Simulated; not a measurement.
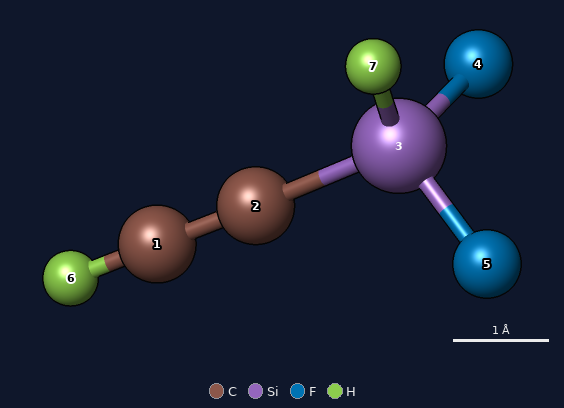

*The input geometry (ball-and-stick view, seen at a tilt; atoms are numbered from 1 in the order of the input).*

Bond lengths as drawn: C–C 1.22 Å, C–H 1.08 Å, C–Si 1.81 Å, F–Si 1.61 Å and H–Si 1.47 Å.

## Single-point calculation, with input and output: C2H2F2Si

System: C2H2F2Si.
Method: HF/def2-SVP, RHF.

The geometry was optimised with r2SCAN/def2-SVP.

## The input
```yaml
basis:
  gaussian: {orbitals: def2-SVP}
crystal:
  periodic: [false, false, false]
  atoms:
    - {symbol: C, position_ang: [0.726940, 0.517746, 1.668868]}
    - {symbol: C, position_ang: [0.124703, 0.191419, 0.659126]}
    - {symbol: Si, position_ang: [-0.823833, -0.288265, -0.811422]}
    - {symbol: F, position_ang: [-0.344373, -1.748373, -1.295520]}
    - {symbol: F, position_ang: [-0.498146, 0.740309, -2.008129]}
    - {symbol: H, position_ang: [1.264214, 0.805066, 2.556382]}
    - {symbol: H, position_ang: [-2.278806, -0.311703, -0.579305]}
hamiltonian: {xc: hf}
```

Run on 1 thread of Arm Neoverse V2, 24 GiB of memory available, shared host.

Launched with:
```bash
dft run job.yaml --threads 1 --pin off --max-ram 3480MiB --events-out events.jsonl --progress --plain --runs-dir runs
```

## What the program printed
```
Functional definition: HF
  name "HF"
  exchange = exact_x
  correlation = 0
816 factors; integrals over basis functions are off by at most 1.1e-3 eV
mean field evaluation 1: about -15357.0850 eV, gradient 3.7e1 eV
mean field evaluation 2: about -15357.0920 eV, gradient 3.7e1 eV
mean field evaluation 4: about -15359.9857 eV, gradient 3.0e0 eV
mean field evaluation 8: about -15360.0127 eV, gradient 1.9e-4 eV
mean field -15360.01266019 eV, -564.4700538716 hartree, gradient 2.3e-5 eV, S^2 0.000000; 0 other end points of the search recorded, 0 dependent functions left out
reference -15360.01266019 eV, -564.4700538716 hartree; 23, 23 occupied and 61, 61 virtual orbitals, 816 factors
Total energy: -15360.01266019 eV, -564.4700538716 hartree
```

## Summary

- outcome: converged
- total energy: −564.470054 hartree
- basis functions: 84
- SCF solution under orbital rotations: stable
- wall time: 0.68 s
- peak memory: 0.12 GiB
